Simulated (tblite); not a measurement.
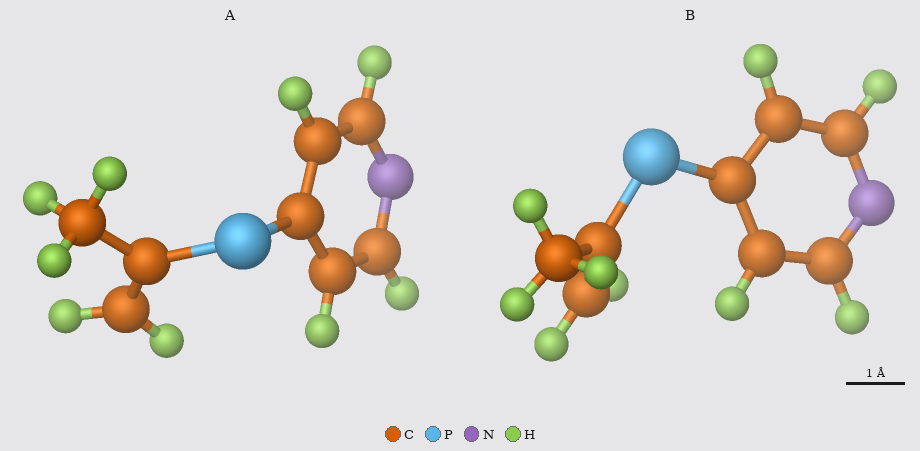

Two geometries of C8H9NP (charge −1), drawn at one scale. One is the start of a relaxation, the other its converged end. Style: ball-and-stick. Shown at a tilt.

Method: GFN2-xTB geometry optimisation, gas phase (tblite 0.8.0). 

**Which geometry has the lower energy?**

Structure B is the relaxed one. The largest move after the best rigid fit is that of the P atom, 1.92 Å. By element the largest moves are P 1.92 Å, H 1.88 Å, C 0.88 Å, N 0.70 Å. Among the contacts that change: C–P 1.777 → 1.817 Å, C–H 1.128 → 1.091 Å, C–P 1.795 → 1.763 Å, C–C 1.385 → 1.416 Å. Among the angles between lasting bonds that change: C–P–C 112.1° → 104.2°, C–N–C 121.8° → 115.1°, C–C–P 119.7° → 113.8°. Among other motions, torsion angles change about C–P by about 90°, C–C by about 85°, C–P by about 65°. After 174 geometry steps the energy has fallen by 25.6 kcal/mol. The run took 1.6 s on 1 thread of Arm Neoverse V1 (shared host).
